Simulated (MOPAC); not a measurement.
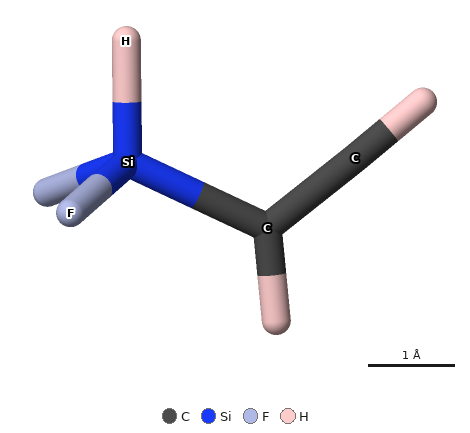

**Figure 1.** The structure as given in the input (stick view, seen on its broad side). Bond lengths as drawn: C–C 1.32 Å, C–H 1.03 to 1.10 Å, C–Si 1.83 Å, F–Si 1.57 Å and H–Si 1.44 Å.

**Run report: C2H3F2Si, single-point calculation**

- system: C2H3F2Si, multiplicity 2, SMILES [CH]=C[SiH](F)F
- method: PM6, ROHF (MOPAC 23.2.5)

The geometry was optimised with PM6.

**The input (mol.mop)**
```
1SCF RHF CHARGE=0 DOUBLET OPEN(1,1) PM6 AUX(PRECISION=9) THREADS=1
C2H3F2Si energy

C 0.748854 1 0.479459 1 1.490049 1
C 0.913773 1 0.120651 1 0.231723 1
Si -0.605215 1 -0.249284 1 -0.713791 1
F -0.542714 1 -1.720485 1 -1.262397 1
F -0.698588 1 0.703113 1 -1.960203 1
H 0.596522 1 0.756625 1 2.467306 1
H 1.904793 1 0.044719 1 -0.234329 1
H -1.843623 1 -0.123182 1 0.000817 1
```

Launch command:
```bash
mopac mol.mop
```

**The program's output**
```
MOPAC v23.2.5
PM6 CALCULATION RESULTS

 *  PM6        - The PM6 Hamiltonian to be used
 *  DOUBLET    - SPIN STATE DEFINED AS A DOUBLET
 *  RHF        - RESTRICTED HARTREE-FOCK CALCULATION
 *
 *
 *
 *                 CHARGE ON SYSTEM = 0
 *
 *
 *
 *  OPEN(M,N)  - THERE ARE 1 ELECTRONS IN 1 LEVELS
 *  1SCF       - DO 1 SCF AND THEN STOP
 *  THREADS=1  - MULTI-THREADING NOT USED
 *  AUX        - OUTPUT AUXILIARY INFORMATION
1SCF RHF CHARGE=0 DOUBLET OPEN(1,1) PM6 AUX(PRECISION=9) THREADS=1
 C2H3F2Si energy

   ATOM   CHEMICAL          X               Y               Z
  NUMBER   SYMBOL      (ANGSTROMS)     (ANGSTROMS)     (ANGSTROMS)

     1       C          0.74885400  *   0.47945900  *   1.49004900  *
     2       C          0.91377300  *   0.12065100  *   0.23172300  *
     3      Si         -0.60521500  *  -0.24928400  *  -0.71379100  *
     4       F         -0.54271400  *  -1.72048500  *  -1.26239700  *
     5       F         -0.69858800  *   0.70311300  *  -1.96020300  *
     6       H          0.59652200  *   0.75662500  *   2.46730600  *
     7       H          1.90479300  *   0.04471900  *  -0.23432900  *
     8       H         -1.84362300  *  -0.12318200  *   0.00081700  *

          CARTESIAN COORDINATES

    NO.       ATOM           X           Y           Z

     1         C          0.7489      0.4795      1.4900
     2         C          0.9138      0.1207      0.2317
     3        Si         -0.6052     -0.2493     -0.7138
     4         F         -0.5427     -1.7205     -1.2624
     5         F         -0.6986      0.7031     -1.9602
     6         H          0.5965      0.7566      2.4673
     7         H          1.9048      0.0447     -0.2343
     8         H         -1.8436     -0.1232      0.0008

           Empirical Formula: C2 H3 Si F2  =     8 atoms

      MOLECULAR POINT GROUP   :   Cs

 DOUBLET STATE CALCULATION

      THERE ARE   14 DOUBLY FILLED LEVELS

      RHF CALCULATION, NO. OF DOUBLY OCCUPIED LEVELS = 14

                       NO. OF SINGLY OCCUPIED LEVELS =    1

 -------------------------------------------------------------------------------
 1SCF RHF CHARGE=0 DOUBLET OPEN(1,1) PM6 AUX(PRECISION=9) THREADS=1
 C2H3F2Si energy

     1SCF WAS SPECIFIED, SO BFGS WAS NOT USED
     SCF FIELD WAS ACHIEVED

                              PM6 CALCULATION

          FINAL HEAT OF FORMATION =       -136.67585 KCAL/MOL =    -571.85176 KJ/MOL

          COSMO AREA              =        117.29 SQUARE ANGSTROMS
          COSMO VOLUME            =        105.34 CUBIC ANGSTROMS

          IONIZATION POTENTIAL    =          8.635087 EV          STATE:   1 DOUBLET A'
          HOMO (SOMO) LUMO (EV)   =      -11.143 ( -4.323)  0.085
          NO. OF FILLED LEVELS    =         14
          AND NO. OF OPEN LEVELS  =          1
          MOLECULAR WEIGHT        =         93.1280         POINT GROUP:  Cs

          MOLECULAR DIMENSIONS (Angstroms)

            Atom       Atom       Distance
            H     6    F     4     4.62002
            H     8    H     7     3.66801
            F     5    F     4     2.42333

          SCF CALCULATIONS        =          1

          WALL-CLOCK TIME         =      0.016 SECONDS
          COMPUTATION TIME        =      0.016 SECONDS

   ATOM   CHEMICAL          X               Y               Z
  NUMBER   SYMBOL      (ANGSTROMS)     (ANGSTROMS)     (ANGSTROMS)

     1       C          0.74885400  *   0.47945900  *   1.49004900  *
     2       C          0.91377300  *   0.12065100  *   0.23172300  *
     3      Si         -0.60521500  *  -0.24928400  *  -0.71379100  *
     4       F         -0.54271400  *  -1.72048500  *  -1.26239700  *
     5       F         -0.69858800  *   0.70311300  *  -1.96020300  *
     6       H          0.59652200  *   0.75662500  *   2.46730600  *
     7       H          1.90479300  *   0.04471900  *  -0.23432900  *
     8       H         -1.84362300  *  -0.12318200  *   0.00081700  *

                             CARTESIAN COORDINATES

   1    C        0.748854000     0.479459000     1.490049000
   2    C        0.913773000     0.120651000     0.231723000
   3   Si       -0.605215000    -0.249284000    -0.713791000
   4    F       -0.542714000    -1.720485000    -1.262397000
   5    F       -0.698588000     0.703113000    -1.960203000
   6    H        0.596522000     0.756625000     2.467306000
   7    H        1.904793000     0.044719000    -0.234329000
   8    H       -1.843623000    -0.123182000     0.000817000

           Empirical Formula: C2 H3 Si F2  =     8 atoms

      MOLECULAR POINT GROUP   :   Cs

                  EIGENVALUES
 -40.83664 -40.59595 -26.48731 -20.13891 -17.86636 -16.14753 -16.04507 -15.66118
 -15.46885 -15.16227 -15.11791 -13.76163 -11.82034 -11.14303  -4.32328   0.08468
   0.40664   0.69993   1.37976   1.48943   1.94969   1.96558   4.04718   4.30523
   4.87361   5.16433   5.63841   6.52362

              NET ATOMIC CHARGES AND DIPOLE CONTRIBUTIONS

  ATOM NO.   TYPE          CHARGE      No. of ELECS.   s-Pop       p-Pop       d-Pop
    1          C          -0.160701        4.1607     1.18399     2.97671
    2          C          -0.335268        4.3353     1.12724     3.20803
    3         Si           0.659248        3.3408     1.03398     1.08349     1.22329
    4          F          -0.283558        7.2836     1.92837     5.35519
    5          F          -0.283583        7.2836     1.92837     5.35522
    6          H           0.182576        0.8174     0.81742
    7          H           0.195336        0.8047     0.80466
    8          H           0.025950        0.9740     0.97405
 DIPOLE           X         Y         Z       TOTAL
 POINT-CHG.    -0.195     0.722     2.550     2.657
 HYBRID         0.749    -0.099    -0.516     0.914
 SUM            0.554     0.623     2.034     2.198

          ATOMIC ORBITAL ELECTRON POPULATIONS

     Atom    s        px        py        pz      x^2-y^2     xz        z^2       yz        xy
    1  C   1.18399   1.09663   0.88071   0.99937
    2  C   1.12724   1.11558   1.05582   1.03663
    3 Si   1.03398   0.55490   0.22772   0.30087   0.31822   0.32239   0.16487   0.26688   0.15093
    4  F   1.92837   1.86399   1.64755   1.84365
    5  F   1.92837   1.86181   1.76822   1.72519
    6  H   0.81742
    7  H   0.80466
    8  H   0.97405

 *                    *
 * JOB ENDED NORMALLY *
 *                    *

 TOTAL JOB TIME:             0.02 SECONDS

 == MOPAC DONE ==
```

**Key numbers**

| quantity | value |
| --- | --- |
| outcome | converged |
| heat of formation | −136.68 kcal/mol |
| basis functions | 28 |
| dipole moment | 2.20 D |
| hardware | 1 thread of AMD EPYC (Zen 3), 64 GiB of memory available, shared host |
| peak memory | 0.069 GiB |

**Notes**

MOPAC's energies along a path are heats of formation.
